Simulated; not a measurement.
**Single-point calculation, with input and output: Mo$_{2}$C**

- system: Mo$_{2}$C (P6/mmm, 3 atoms in the cell)
- method: DFT PBE, scalar-relativistic, plane waves, PAW, no spin polarisation

The structure was built on a prototype by a generator; it need not be a known phase. It belongs to a series of runs on one base structure; here: AlB2 type (P6/mmm, No. 191). Figures and captions count atoms from 1; the log counts them from 0 in places.

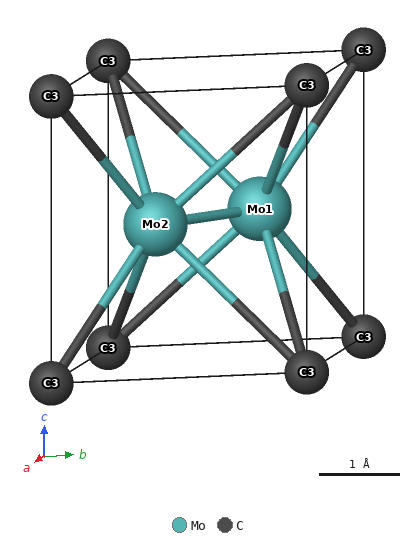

**Figure 1.** The structure (ball-and-stick view of the cell of the calculation, seen slightly off an axis; atoms are numbered from 1 in the order of the input). Near neighbours in the crystal (not all of them lie inside the picture): Mo has 6 C at 2.68 Å and 3 Mo at 1.96 Å; C has 12 Mo at 2.68 Å.

### Input file
```yaml
crystal:
  lattice:
    - [3.3881433057, 0.0, 0.0]
    - [-1.6940716528, 2.9342181744, 0.0]
    - [0.0, 0.0, 3.6582942669]
  atoms:
    - { symbol: Mo, position: [0.3333333333, 0.6666666667, 0.5] }
    - { symbol: Mo, position: [0.6666666667, 0.3333333333, 0.5] }
    - { symbol: C, position: [0.0, 0.0, 0.0] }
basis:
  ecutwfc: 420
kpoints:
  mp_grid: { grid: [6, 6, 6] }
hamiltonian:
  xc: pbe
scf:
  occupations: { method: gaussian, width: 0.1 }
  lower_state_search: "off"
output:
  forces: true
  stress: true
  eigenvalues: true
```

Machine: 1 thread of Arm Neoverse V1, 112 GiB of memory available, shared host.

Run as:
```bash
dft run input.yaml --threads 1 --pin off --max-ram 2560MiB --backend cpu --events-out ev --progress --plain --runs-dir out
```

### Output
```
Engine: dft, aarch64-unknown-linux-gnu
Pseudopotentials: kind: paw
Pseudopotential: Mo, paw, valence charge 14, recommended cutoff 420 eV (normal), Mo.paw
Pseudopotential: C, paw, valence charge 4, recommended cutoff 420 eV (normal), C.paw
Functional definition: PBE
  parameter kappa = 0.804
  parameter beta = 0.06672455060314922
  exchange = pbe_x(kappa = kappa, mu = beta*pi^2/3)
  correlation = pbe_c(beta = beta)
Crystal: 3 atoms, lattice volume = 36.369 Å³
Basis set: ecut = 420 eV, 721 PW (Γ), exchange–correlation on 48×48×50 points (8 copies of the dense FFT grid, shifted against one another)
Bands: 20, of which v1, the nominal top of the filled ones, is band 16 counted from 1 (15 counted from 0)
Symmetry: 24 space group operations
Space group: P6/mmm (ITA 191), of the structure as read, at distance tolerance 3.3e-5 Å
k-points: 28 of 216
Non-local potential: Mo, projectors of the file, l = 0: 3, l = 1: 2, l = 2: 2, l = 3: 1
Non-local potential: C, projectors of the file, l = 0: 2, l = 1: 2, l = 2: 1
PAW form: soft (Blöchl's): semilocal exchange-correlation on the pseudo side does not see the compensation charge
PAW one-centre angular grid: Mo, 590 points (default); XC on 64 Gauss nodes
PAW one-centre angular grid: C, 110 points (default); XC on 64 Gauss nodes
Initial density: superposition of atomic densities (neutral atoms: chi_scale 0, normalization atom), corrected by the library's trained network
Initial wavefunctions: pseudopotential atomic-orbital guess
Functional: x = pbe(κ = 0.804, μ = 0.2195149727645171), c = pbe(β = 0.06672455060314922)
SCF iter   1: F=—  HF=-10149.761189 eV  |F-HF|=—  |Δ(HF+E_count)|=         —  Δρ=4.64e-2  dr2=1.55e0  ethr=1.77e-3  ⟨swp⟩=5.4  Hψ=2542  notcnv=0
preconditioner: auto → none  [metal: Δε(μ)=0.036 eV  Ē_g=7.020 eV  σ=0.100 eV  W_gap=0.20  n_scr=8 (ndim 8)  ℏωp=24.6 eV  f_vac=0.000  D(μ)=2.89/eV (n_scr^D=28)  sad-step TF]
SCF iter   2: F=—  HF=-10149.667079 eV  |F-HF|=—  |Δ(HF+E_count)|=   9.41e-2  Δρ=3.54e-2  dr2=9.56e-1  ethr=1.77e-3  ⟨swp⟩=1.0  Hψ=784  notcnv=0
SCF iter   3: F=—  HF=-10149.493074 eV  |F-HF|=—  |Δ(HF+E_count)|=   1.74e-1  Δρ=6.30e-3  dr2=3.02e-2  ethr=1.77e-3  ⟨swp⟩=2.0  Hψ=824  notcnv=0
SCF iter   4: F=—  HF=-10149.488545 eV  |F-HF|=—  |Δ(HF+E_count)|=   4.53e-3  Δρ=1.42e-3  dr2=8.40e-4  ethr=9.44e-5  ⟨swp⟩=2.0  Hψ=1050  notcnv=0  defer=3
SCF iter   5: F=—  HF=-10149.488384 eV  |F-HF|=—  |Δ(HF+E_count)|=   1.62e-4  Δρ=3.01e-4  dr2=2.64e-5  ethr=2.62e-6  ⟨swp⟩=2.0  Hψ=775  notcnv=0  defer=3
SCF iter   6: F=—  HF=-10149.488364 eV  |F-HF|=—  |Δ(HF+E_count)|=   1.96e-5  Δρ=4.55e-5  dr2=5.32e-7  ethr=8.26e-8  ⟨swp⟩=2.0  Hψ=771  notcnv=0  defer=3
SCF iter   7: F=-10149.488364 eV  HF=-10149.488364 eV  |F-HF|=1.65e-8  |Δ(HF+E_count)|=   1.18e-7  Δρ=9.76e-6  dr2=3.74e-8  ethr=3.13e-10  ⟨swp⟩=6.2  Hψ=2491  notcnv=0
SCF 1 converged in 7 iterations: F = -10149.488364 eV  dr2 = 3.74e-8
  greatest PAW one-centre occupation: 1.007 electrons in one spin orbital (limit 2), on the Mo atom at site 1 (counted from 0), in its partial waves of l = 1
SCF converged after 7 iterations
Free energy (F): -10149.488364 eV
Harris-Foulkes:  -10149.488364 eV  (|F-HF|=1.65e-8)
Internal energy: -10149.472401 eV  (E = F + TS)
E sigma→0 (E₀):  -10149.480383 eV
Entropy (-TS):   -0.015963 eV (-5.321 meV/atom)
Fermi energy:    19.944222 eV
--- Per-component energies (eV) ---
  E_band       = -104.994527
  E_kinetic    = 1009.052810
  E_local      = -2345.389853  (includes V_loc(G=0)·N_el)
  E_nonlocal   = 335.351200
  E_hartree    = 865.412541
  E_xc         = -421.533094
  E_vxc        = -526.493246  (∫ρ·V_xc dr)
  E_paw        = -6511.863435  (= ΣΔE_a)
  E_vpaw       = -308.350426  (= ΣTr[D̂ρ^β])
  E_aug_tail   = 0.000082  (compensation charges beyond the density's cutoff)
  E_ewald      = -3080.502651
  E_smearing   = -0.015963  (= −TS)
  E_closure    = 0.000000  (closes the sum)
  Σ components = -10149.488364   (vs F -10149.488364, Δ=0.00e0)
--- Forces (eV/Å), atoms counted from 1 ---
  atom   1  Mo     0.00000000    -0.00000000    -0.00000000
  atom   2  Mo     0.00000000     0.00000000     0.00000000
  atom   3  C      0.00000000    -0.00000000    -0.00000000
  max |Σ_I F_I| component: 1.48e-16 eV/Å
--- Stress (GPa, compression-positive) ---
      183.898647       0.000000       0.000000
        0.000000     183.898647      -0.000000
       -0.000000      -0.000000      -9.973997
  P = ⅓ Tr σ = 119.2744 GPa (1192.744 kbar)
--- Band table (eV; the first three rows and the last of 28) ---
  k-point 0: bands = ["-43.1750", "-39.1739", "-19.2913", "-19.2913", "-16.2821", "-13.6521", "-12.8596", "-12.8596", "8.1448", "14.9390", "16.2533", "16.2533", "18.0314", "18.0314", "18.4465", "21.6092", "21.6092", "22.4385", "22.4385", "22.7358"]
  k-point 1: bands = ["-43.1742", "-39.1735", "-19.2903", "-19.2903", "-16.3017", "-13.6596", "-12.8584", "-12.8584", "8.4455", "14.9084", "16.1167", "16.1167", "17.6679", "18.1189", "18.1189", "21.1490", "21.1490", "21.6181", "21.6181", "23.7760"]
  k-point 2: bands = ["-43.1728", "-39.1725", "-19.2885", "-19.2885", "-16.3408", "-13.6748", "-12.8561", "-12.8561", "9.1703", "14.4252", "15.8611", "15.8611", "16.9333", "18.3786", "18.3786", "20.0176", "20.0176", "21.6332", "21.6332", "24.6443"]
  k-point 27: bands = ["-41.4192", "-41.4192", "-20.1963", "-15.6800", "-15.6800", "-15.0970", "-15.0970", "-11.0993", "9.2628", "10.6867", "15.6645", "15.6645", "17.0481", "17.6271", "17.6271", "19.7901", "22.0489", "22.0489", "22.5435", "22.5435"]
```

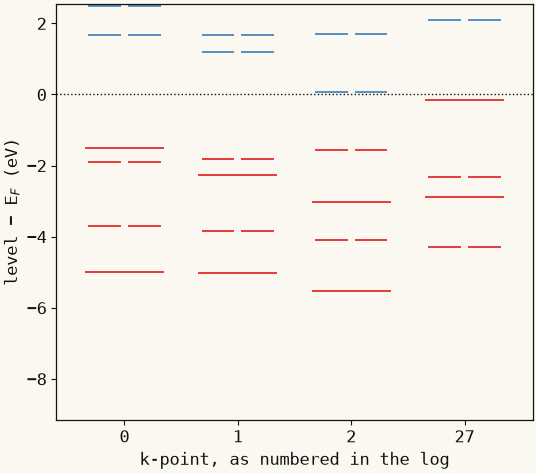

**Figure 2.** Kohn–Sham levels near the Fermi level (dotted) at the few k-points that the log prints; levels within 0.02 eV of each other stand side by side. The system is metallic on the full mesh.

### Results in brief

| quantity | value |
| --- | --- |
| outcome | converged |
| space group (tolerance 0.01 Å) | P6/mmm (191) |
| electrons treated | 32 |
| free energy | −10149.4884 eV |
| Fermi energy | 19.944 eV |
| gap on the k-point mesh | none (metallic) |
| pressure | 119.27 GPa |
| largest force (length of the vector) | under 0.001 eV/Å |
| wall time | 1.5 s |
| peak memory | 0.28 GiB |
